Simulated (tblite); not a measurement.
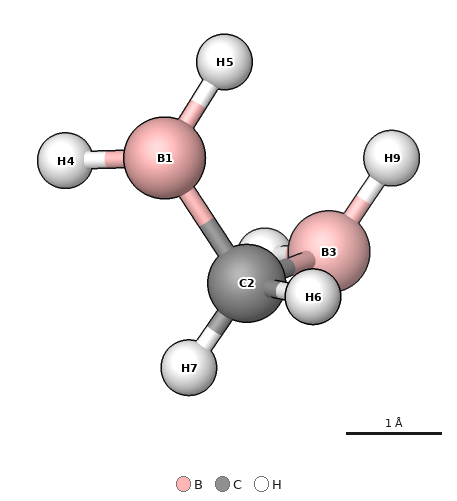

The input geometry (ball-and-stick view, seen at a tilt; atoms are numbered from 1 in the order of the input). Bond lengths as drawn: B–C 1.59 to 1.64 Å, B–H 1.19 to 1.21 Å and C–H 1.09 to 1.12 Å.

# Geometry relaxation of CH₆B₂

The run: geometry relaxation of CH₆B₂, SMILES BCB. Method and program: GFN2-xTB geometry optimisation, gas phase (tblite 0.8.0).

Input file
```
{"job": {"kind": "relax", "xc": "GFN2-xTB", "basis": "xTB"}, "charge": 0, "multiplicity": 1}
B     -0.637800     1.076900    -0.063900
C     -0.633100    -0.508500    -0.112100
B      0.932600    -0.845300     0.219700
H     -0.360000     1.593800    -1.123200
H     -0.064900     1.534200     0.882700
H     -1.288100    -0.944400     0.689500
H     -0.890400    -0.904300    -1.094400
H      1.644200    -0.582200    -0.700000
H      1.324600    -0.408300     1.251300
```

The first line tells a small driver script what to run in tblite; the rest is the geometry in Å.

Command:
```bash
OMP_NUM_THREADS=1 python <driver script> task.json out
```

Log
```
step      E/eV     max force
  0    -206.88198    2.735
  1    -207.12891    2.088
  2    -207.50056    0.784
  3    -207.55187    0.512
  4    -207.57992    0.415
  5    -207.59459    0.461
  6    -207.61245    0.365
  7    -207.62780    0.397
  8    -207.65165    0.530
  9    -207.68092    0.557
 10    -207.71212    0.465
 11    -207.73478    0.389
 12    -207.74624    0.371
 13    -207.75411    0.311
 14    -207.76166    0.210
 15    -207.76613    0.163
 16    -207.76908    0.157
 17    -207.77184    0.162
 18    -207.77480    0.150
 19    -207.77817    0.137
 20    -207.78102    0.140
 21    -207.78252    0.097
 22    -207.78305    0.053
 23    -207.78328    0.050
 24    -207.78351    0.049
 25    -207.78372    0.046
 26    -207.78385    0.031
 27    -207.78391    0.023
 28    -207.78396    0.025
 29    -207.78404    0.037
 30    -207.78418    0.044
 31    -207.78435    0.039
 32    -207.78455    0.045
 33    -207.78476    0.051
 34    -207.78502    0.056
 35    -207.78542    0.068
 36    -207.78589    0.060
 37    -207.78627    0.056
 38    -207.78648    0.040
 39    -207.78658    0.031
 40    -207.78667    0.035
 41    -207.78676    0.027
 42    -207.78683    0.022
 43    -207.78686    0.010
```

Trajectory as extended XYZ (Å, eV, eV/Å), 23 of the 44 frames kept, from step=0 to step=43
```
9
Properties=species:S:1:pos:R:3:forces:R:3 step=0 energy=-206.88198
B    -0.6378    1.0769   -0.0639    2.3260  -0.3870  -0.5930
C    -0.6331   -0.5085   -0.1121    0.2310  -0.6810   0.8290
B     0.9326   -0.8453    0.2197   -0.6710   2.6080  -0.4770
H    -0.3600    1.5938   -1.1232   -0.8540  -0.0230   0.7300
H    -0.0649    1.5342    0.8827   -1.0700   0.1910  -0.2260
H    -1.2881   -0.9444    0.6895    0.4800   0.3030  -0.7570
H    -0.8904   -0.9043   -1.0944   -0.3180  -0.0450   0.2370
H     1.6442   -0.5822   -0.7000   -0.0730  -0.9420   0.2940
H     1.3246   -0.4083    1.2513   -0.0510  -1.0240  -0.0370
9
Properties=species:S:1:pos:R:3:forces:R:3 step=2 energy=-207.50056
B    -0.5014    1.0392   -0.0927    0.3580  -0.5270   0.2340
C    -0.6133   -0.5366   -0.0929   -0.2250   0.3360  -0.6720
B     0.8925   -0.6905    0.1953    0.5920   0.3860   0.1280
H    -0.4110    1.5979   -1.0900   -0.2510   0.3570  -0.4880
H    -0.1295    1.5522    0.8757   -0.3410   0.3850   0.3280
H    -1.2688   -0.9322    0.6591   -0.1790  -0.0570   0.4190
H    -0.9091   -0.9060   -1.0705   -0.1480  -0.1430   0.0150
H     1.6444   -0.6398   -0.6894    0.1850  -0.3210  -0.2160
H     1.3233   -0.4721    1.2552    0.0080  -0.4150   0.2520
9
Properties=species:S:1:pos:R:3:forces:R:3 step=4 energy=-207.57992
B    -0.4509    1.0167   -0.0955   -0.1500   0.3830  -0.0550
C    -0.6175   -0.5332   -0.1072    0.0270   0.0520   0.0010
B     0.9066   -0.6357    0.1925    0.1910  -0.2480  -0.0130
H    -0.4362    1.6121   -1.0978   -0.0950   0.0800  -0.0880
H    -0.1630    1.5733    0.8877   -0.2250   0.1670   0.1230
H    -1.2675   -0.9291    0.6663    0.1050   0.0900   0.1520
H    -0.9219   -0.9149   -1.0688   -0.1120  -0.1710  -0.1850
H     1.6538   -0.6695   -0.6962    0.2170  -0.1310  -0.1590
H     1.3237   -0.5077    1.2687    0.0410  -0.2210   0.2250
9
Properties=species:S:1:pos:R:3:forces:R:3 step=6 energy=-207.61245
B    -0.4473    1.0331   -0.0983   -0.2570   0.2070  -0.0650
C    -0.6173   -0.5259   -0.1155    0.2530   0.0100   0.1050
B     0.9275   -0.6372    0.1914   -0.1540  -0.2670  -0.0760
H    -0.4514    1.6247   -1.1096   -0.0390   0.0410   0.0700
H    -0.1912    1.5937    0.9012   -0.2150   0.0470  -0.0960
H    -1.2590   -0.9209    0.6803    0.2810   0.1920  -0.1320
H    -0.9335   -0.9293   -1.0787    0.0440   0.0500   0.1940
H     1.6729   -0.6893   -0.7096    0.0880  -0.0890   0.0820
H     1.3265   -0.5368    1.2884   -0.0020  -0.1920  -0.0820
9
Properties=species:S:1:pos:R:3:forces:R:3 step=8 energy=-207.65165
B    -0.4717    1.0688   -0.1044   -0.1260  -0.2630   0.0050
C    -0.5980   -0.5113   -0.1217    0.2150   0.1040   0.0190
B     0.9472   -0.6698    0.1862   -0.1100  -0.0670  -0.0370
H    -0.4723    1.6461   -1.1226   -0.0530   0.0850   0.1030
H    -0.2433    1.6240    0.9110   -0.2230  -0.0180  -0.2520
H    -1.2262   -0.8950    0.6910    0.2320   0.1710  -0.1470
H    -0.9427   -0.9423   -1.0752    0.2090   0.2750   0.4020
H     1.7045   -0.7202   -0.7195   -0.0910  -0.1040   0.3090
H     1.3296   -0.5883    1.3049   -0.0530  -0.1850  -0.4030
9
Properties=species:S:1:pos:R:3:forces:R:3 step=10 energy=-207.71212
B    -0.5128    1.1093   -0.1175    0.0720  -0.4090   0.0270
C    -0.5495   -0.4804   -0.1277   -0.0680   0.2100  -0.0280
B     0.9715   -0.7206    0.1733    0.1450   0.0840   0.0530
H    -0.5152    1.6880   -1.1331   -0.0800   0.0760   0.0660
H    -0.3527    1.6741    0.9068   -0.1660  -0.0760  -0.2770
H    -1.1538   -0.8386    0.6994   -0.0460   0.0070   0.1940
H    -0.9424   -0.9430   -1.0416    0.2980   0.3420   0.1010
H     1.7507   -0.7841   -0.7123   -0.1510  -0.1190   0.2590
H     1.3314   -0.6928    1.3023   -0.0040  -0.1140  -0.3940
9
Properties=species:S:1:pos:R:3:forces:R:3 step=12 energy=-207.74624
B    -0.5282    1.1165   -0.1285    0.0270   0.0670  -0.0430
C    -0.5198   -0.4527   -0.1266   -0.1410   0.0030   0.1600
B     0.9887   -0.7406    0.1653    0.0380   0.0300   0.0240
H    -0.5502    1.7176   -1.1320   -0.0490  -0.0160  -0.0010
H    -0.4364    1.7016    0.8869   -0.0690  -0.0710  -0.1090
H    -1.1078   -0.8007    0.7139   -0.1250  -0.0550   0.2650
H    -0.9260   -0.9240   -1.0161    0.1950   0.1840  -0.2570
H     1.7730   -0.8356   -0.6939    0.0020  -0.0970  -0.0570
H     1.3338   -0.7701    1.2807    0.1210  -0.0460   0.0190
9
Properties=species:S:1:pos:R:3:forces:R:3 step=14 energy=-207.76166
B    -0.5326    1.1227   -0.1369   -0.0810   0.1530  -0.0390
C    -0.5137   -0.4391   -0.1158    0.0030  -0.1090   0.1340
B     0.9989   -0.7460    0.1628   -0.0930  -0.0370   0.0110
H    -0.5721    1.7319   -1.1326    0.0000  -0.0520  -0.0910
H    -0.4849    1.7118    0.8701   -0.0080   0.0320   0.0810
H    -1.0933   -0.7853    0.7387   -0.0640  -0.0330   0.0040
H    -0.9034   -0.9003   -1.0192    0.1060   0.0990  -0.1120
H     1.7841   -0.8697   -0.6890   -0.0100  -0.0430  -0.1400
H     1.3441   -0.8140    1.2716    0.1460  -0.0090   0.1510
9
Properties=species:S:1:pos:R:3:forces:R:3 step=16 energy=-207.76908
B    -0.5435    1.1321   -0.1411   -0.0390  -0.0320   0.0320
C    -0.5123   -0.4360   -0.1049    0.0860   0.0230  -0.0170
B     1.0015   -0.7556    0.1643   -0.0150  -0.0230   0.0460
H    -0.5805    1.7353   -1.1400    0.0030  -0.0590  -0.0860
H    -0.5054    1.7176    0.8666   -0.0180   0.0870   0.0960
H    -1.0928   -0.7815    0.7526   -0.0410  -0.0250  -0.1490
H    -0.8845   -0.8818   -1.0278    0.0460   0.0510   0.0840
H     1.7867   -0.8861   -0.6943   -0.1160  -0.0160  -0.0460
H     1.3579   -0.8321    1.2742    0.0950  -0.0050   0.0390
9
Properties=species:S:1:pos:R:3:forces:R:3 step=18 energy=-207.77480
B    -0.5560    1.1385   -0.1405    0.0640  -0.0370   0.0830
C    -0.5063   -0.4329   -0.0974    0.0440   0.1190  -0.0610
B     1.0021   -0.7665    0.1700    0.1050   0.0280   0.0670
H    -0.5836    1.7305   -1.1513   -0.0140  -0.0840   0.0370
H    -0.5163    1.7262    0.8715   -0.0510   0.0510  -0.0350
H    -1.0981   -0.7828    0.7498   -0.0360  -0.0210  -0.1280
H    -0.8676   -0.8655   -1.0296    0.0020  -0.0170   0.0740
H     1.7775   -0.8954   -0.7024   -0.1450  -0.0210   0.0340
H     1.3753   -0.8402    1.2795    0.0320  -0.0160  -0.0700
9
Properties=species:S:1:pos:R:3:forces:R:3 step=20 energy=-207.78102
B    -0.5628    1.1461   -0.1364    0.0720   0.0700   0.0600
C    -0.4926   -0.4209   -0.0905   -0.0270   0.0540  -0.0060
B     1.0093   -0.7736    0.1796    0.0760   0.0240   0.0250
H    -0.5934    1.7208   -1.1605   -0.0030  -0.0670   0.1230
H    -0.5435    1.7441    0.8734   -0.0460   0.0170  -0.1050
H    -1.1020   -0.7817    0.7374   -0.0180  -0.0030  -0.0130
H    -0.8466   -0.8464   -1.0250   -0.0070  -0.0710  -0.0500
H     1.7592   -0.9155   -0.7094   -0.0470  -0.0200   0.0200
H     1.3996   -0.8609    1.2812   -0.0010  -0.0030  -0.0540
9
Properties=species:S:1:pos:R:3:forces:R:3 step=22 energy=-207.78305
B    -0.5599    1.1513   -0.1335    0.0000   0.0170   0.0190
C    -0.4871   -0.4139   -0.0889   -0.0180  -0.0250   0.0020
B     1.0149   -0.7726    0.1826   -0.0230  -0.0130  -0.0150
H    -0.6000    1.7170   -1.1581    0.0210  -0.0060   0.0450
H    -0.5614    1.7540    0.8691   -0.0170   0.0440  -0.0170
H    -1.1012   -0.7791    0.7336   -0.0030   0.0080   0.0180
H    -0.8395   -0.8427   -1.0241    0.0200  -0.0350  -0.0350
H     1.7532   -0.9278   -0.7106    0.0130  -0.0080  -0.0180
H     1.4081   -0.8742    1.2795    0.0070   0.0180   0.0010
9
Properties=species:S:1:pos:R:3:forces:R:3 step=23 energy=-207.78328
B    -0.5592    1.1521   -0.1327   -0.0110  -0.0180   0.0110
C    -0.4872   -0.4136   -0.0890   -0.0080  -0.0250  -0.0020
B     1.0153   -0.7726    0.1824   -0.0280  -0.0170  -0.0170
H    -0.6003    1.7168   -1.1565    0.0240   0.0090   0.0160
H    -0.5637    1.7559    0.8680   -0.0120   0.0480   0.0080
H    -1.1009   -0.7784    0.7341   -0.0020   0.0060   0.0090
H    -0.8388   -0.8437   -1.0248    0.0220  -0.0180  -0.0110
H     1.7534   -0.9293   -0.7109    0.0090  -0.0050  -0.0150
H     1.4085   -0.8753    1.2792    0.0060   0.0200   0.0000
9
Properties=species:S:1:pos:R:3:forces:R:3 step=25 energy=-207.78372
B    -0.5593    1.1521   -0.1301   -0.0110  -0.0450  -0.0010
C    -0.4884   -0.4149   -0.0893    0.0060  -0.0080  -0.0030
B     1.0142   -0.7742    0.1816   -0.0040  -0.0060  -0.0100
H    -0.5978    1.7159   -1.1529    0.0220   0.0230  -0.0190
H    -0.5660    1.7615    0.8670   -0.0110   0.0230   0.0250
H    -1.1022   -0.7783    0.7345   -0.0040  -0.0070  -0.0040
H    -0.8360   -0.8463   -1.0271    0.0090   0.0080   0.0260
H     1.7527   -0.9304   -0.7126   -0.0060  -0.0060   0.0000
H     1.4101   -0.8733    1.2785   -0.0020   0.0170  -0.0130
9
Properties=species:S:1:pos:R:3:forces:R:3 step=27 energy=-207.78391
B    -0.5601    1.1504   -0.1284    0.0010   0.0030  -0.0030
C    -0.4890   -0.4164   -0.0889    0.0020   0.0020   0.0070
B     1.0130   -0.7753    0.1813    0.0120   0.0080  -0.0020
H    -0.5946    1.7152   -1.1518    0.0190   0.0110  -0.0050
H    -0.5661    1.7645    0.8676   -0.0150  -0.0110   0.0020
H    -1.1043   -0.7796    0.7336   -0.0030  -0.0140   0.0000
H    -0.8337   -0.8469   -1.0275   -0.0090   0.0030   0.0130
H     1.7506   -0.9303   -0.7138   -0.0040  -0.0120  -0.0020
H     1.4114   -0.8697    1.2775   -0.0020   0.0100  -0.0080
9
Properties=species:S:1:pos:R:3:forces:R:3 step=29 energy=-207.78404
B    -0.5603    1.1495   -0.1280    0.0040   0.0370  -0.0020
C    -0.4890   -0.4170   -0.0878   -0.0080   0.0070   0.0080
B     1.0132   -0.7749    0.1808    0.0010   0.0070   0.0000
H    -0.5910    1.7160   -1.1518    0.0180  -0.0070   0.0130
H    -0.5681    1.7653    0.8681   -0.0170  -0.0250  -0.0140
H    -1.1056   -0.7815    0.7331    0.0060  -0.0080   0.0060
H    -0.8331   -0.8466   -1.0263   -0.0150  -0.0070  -0.0090
H     1.7491   -0.9318   -0.7146    0.0050  -0.0120  -0.0120
H     1.4120   -0.8670    1.2761    0.0070   0.0070   0.0090
9
Properties=species:S:1:pos:R:3:forces:R:3 step=31 energy=-207.78435
B    -0.5605    1.1500   -0.1272    0.0010   0.0320   0.0000
C    -0.4895   -0.4173   -0.0854   -0.0180   0.0140  -0.0070
B     1.0144   -0.7735    0.1786   -0.0230  -0.0020   0.0020
H    -0.5808    1.7193   -1.1505    0.0180  -0.0270   0.0220
H    -0.5775    1.7664    0.8684   -0.0170  -0.0280  -0.0110
H    -1.1068   -0.7861    0.7336    0.0280   0.0130   0.0090
H    -0.8334   -0.8474   -1.0235   -0.0170  -0.0050  -0.0270
H     1.7475   -0.9381   -0.7176    0.0040  -0.0040  -0.0130
H     1.4136   -0.8612    1.2733    0.0220   0.0060   0.0250
9
Properties=species:S:1:pos:R:3:forces:R:3 step=33 energy=-207.78476
B    -0.5612    1.1520   -0.1261   -0.0010  -0.0290   0.0020
C    -0.4909   -0.4164   -0.0836   -0.0040   0.0050  -0.0290
B     1.0152   -0.7725    0.1755   -0.0220  -0.0060   0.0070
H    -0.5657    1.7227   -1.1476    0.0170  -0.0240  -0.0040
H    -0.5924    1.7668    0.8684   -0.0160  -0.0110   0.0210
H    -1.1055   -0.7905    0.7355    0.0360   0.0350   0.0080
H    -0.8352   -0.8490   -1.0211   -0.0110   0.0150  -0.0190
H     1.7460   -0.9474   -0.7221   -0.0190   0.0070   0.0100
H     1.4170   -0.8538    1.2707    0.0210   0.0080   0.0050
9
Properties=species:S:1:pos:R:3:forces:R:3 step=35 energy=-207.78542
B    -0.5630    1.1534   -0.1238    0.0050  -0.0680   0.0060
C    -0.4936   -0.4145   -0.0830    0.0280  -0.0280  -0.0270
B     1.0140   -0.7721    0.1721    0.0150  -0.0010   0.0080
H    -0.5401    1.7244   -1.1433    0.0100  -0.0060  -0.0350
H    -0.6164    1.7653    0.8700   -0.0170   0.0070   0.0450
H    -1.1006   -0.7942    0.7387    0.0120   0.0440   0.0090
H    -0.8387   -0.8494   -1.0198   -0.0060   0.0310  -0.0050
H     1.7407   -0.9605   -0.7280   -0.0410   0.0130   0.0340
H     1.4248   -0.8403    1.2669   -0.0060   0.0080  -0.0360
9
Properties=species:S:1:pos:R:3:forces:R:3 step=37 energy=-207.78627
B    -0.5643    1.1515   -0.1199    0.0160  -0.0170   0.0070
C    -0.4962   -0.4145   -0.0827    0.0380  -0.0400   0.0070
B     1.0119   -0.7705    0.1682    0.0390   0.0020  -0.0030
H    -0.5016    1.7237   -1.1380   -0.0020  -0.0080  -0.0140
H    -0.6499    1.7613    0.8742   -0.0150  -0.0010   0.0180
H    -1.0942   -0.7975    0.7430   -0.0300   0.0330   0.0090
H    -0.8436   -0.8468   -1.0196   -0.0050   0.0170  -0.0020
H     1.7284   -0.9770   -0.7345   -0.0140   0.0070   0.0130
H     1.4365   -0.8182    1.2590   -0.0280   0.0070  -0.0350
9
Properties=species:S:1:pos:R:3:forces:R:3 step=39 energy=-207.78658
B    -0.5627    1.1496   -0.1187    0.0110   0.0130   0.0070
C    -0.4952   -0.4168   -0.0823    0.0040  -0.0040   0.0130
B     1.0124   -0.7691    0.1674    0.0090  -0.0100  -0.0100
H    -0.4938    1.7220   -1.1373   -0.0030  -0.0150   0.0070
H    -0.6568    1.7596    0.8757   -0.0090  -0.0140  -0.0060
H    -1.0947   -0.7963    0.7442   -0.0240   0.0190   0.0000
H    -0.8447   -0.8448   -1.0201   -0.0020   0.0010   0.0030
H     1.7246   -0.9795   -0.7352    0.0220   0.0010  -0.0220
H     1.4380   -0.8127    1.2559   -0.0090   0.0070   0.0090
9
Properties=species:S:1:pos:R:3:forces:R:3 step=41 energy=-207.78676
B    -0.5610    1.1492   -0.1177    0.0030   0.0010  -0.0020
C    -0.4942   -0.4182   -0.0813   -0.0130   0.0210   0.0020
B     1.0140   -0.7693    0.1658   -0.0140  -0.0140  -0.0060
H    -0.4902    1.7210   -1.1367    0.0010  -0.0140   0.0130
H    -0.6618    1.7584    0.8765   -0.0040  -0.0110  -0.0080
H    -1.0965   -0.7939    0.7451   -0.0040   0.0090  -0.0080
H    -0.8458   -0.8441   -1.0196    0.0030   0.0000   0.0120
H     1.7252   -0.9811   -0.7373    0.0210   0.0030  -0.0170
H     1.4375   -0.8100    1.2549    0.0070   0.0030   0.0140
9
Properties=species:S:1:pos:R:3:forces:R:3 step=43 energy=-207.78686
B    -0.5606    1.1492   -0.1168    0.0000  -0.0050  -0.0020
C    -0.4939   -0.4176   -0.0805   -0.0050   0.0080  -0.0020
B     1.0144   -0.7707    0.1640   -0.0060  -0.0040   0.0000
H    -0.4834    1.7200   -1.1351    0.0020   0.0000   0.0000
H    -0.6702    1.7570    0.8768   -0.0010  -0.0010  -0.0010
H    -1.0968   -0.7919    0.7460   -0.0010   0.0000  -0.0020
H    -0.8468   -0.8434   -1.0183    0.0010  -0.0010   0.0070
H     1.7255   -0.9845   -0.7401    0.0020   0.0050   0.0030
H     1.4389   -0.8062    1.2536    0.0070  -0.0030  -0.0030
```

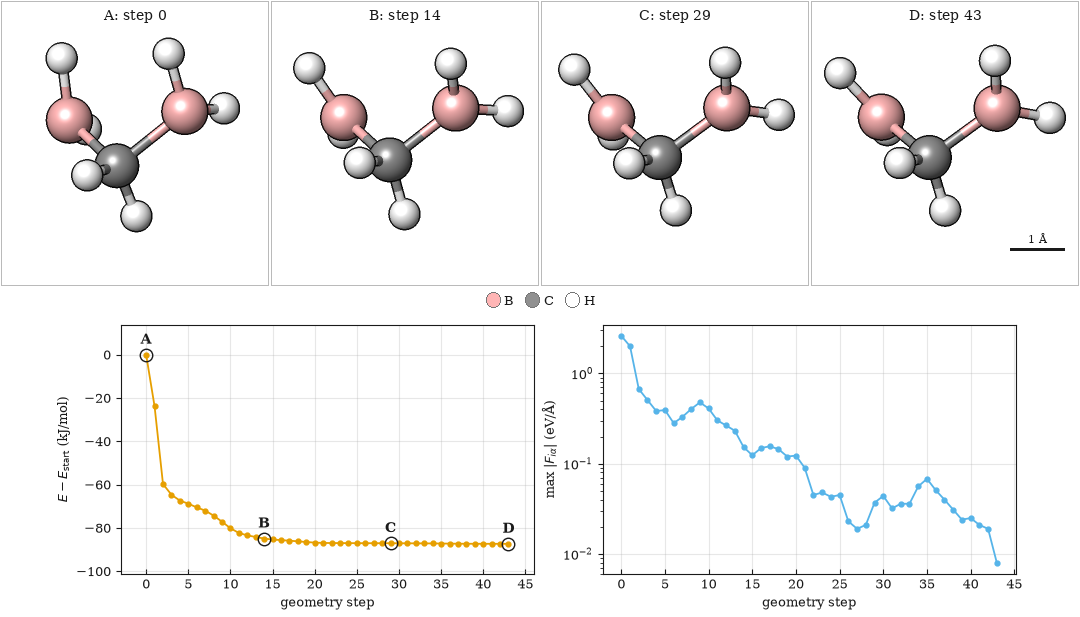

Frames of the relaxation (ball-and-stick view, seen at a tilt) above the curves, on which the letters mark them (steps are counted from 0).

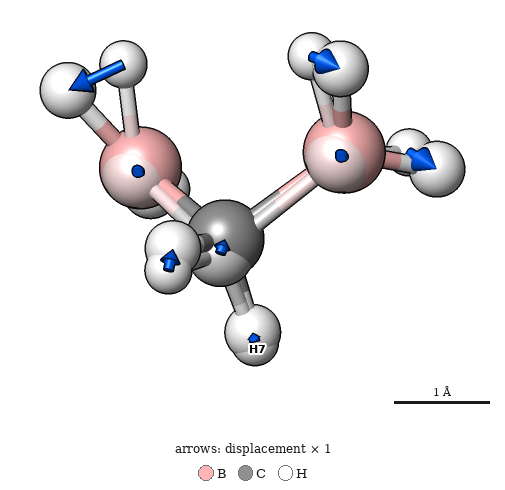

Start (faint) and end (solid) with the displacements as blue arrows, at true length (ball-and-stick view, seen at a tilt). The two geometries are laid on each other by the best rigid fit. The largest move after the best rigid fit is that of H5, 0.65 Å. By element the largest moves are H 0.65 Å, C 0.17 Å, B 0.13 Å. Among the contacts that change: C2–B3 1.636 → 1.568 Å, B1–H4 1.211 → 1.170 Å, C2–H6 1.123 → 1.089 Å, B1–H5 1.197 → 1.170 Å. Among the angles that change: C2–B3–H8 111.7° → 120.3°, C2–B1–H4 113.5° → 120.3°, H8–B3–H9 113.1° → 119.6°. Over 43 geometry steps the energy falls by 87.3 kJ/mol. The largest force component goes from 2.6 to 0.008 eV/Å. (Atoms are counted from 1 in the order of the input.)

Results in brief

| quantity | value |
| --- | --- |
| outcome | converged |
| total energy | −207.7869 eV |
| hardware | 1 CPU thread, shared host |
| peak memory | 0.19 GiB |

The GFN2-xTB geometry optimisation behind this (9 atoms in its input) took 0.08 s (wall time) on one thread of Arm Neoverse V2. The machine was shared with other jobs, which can slow a run.
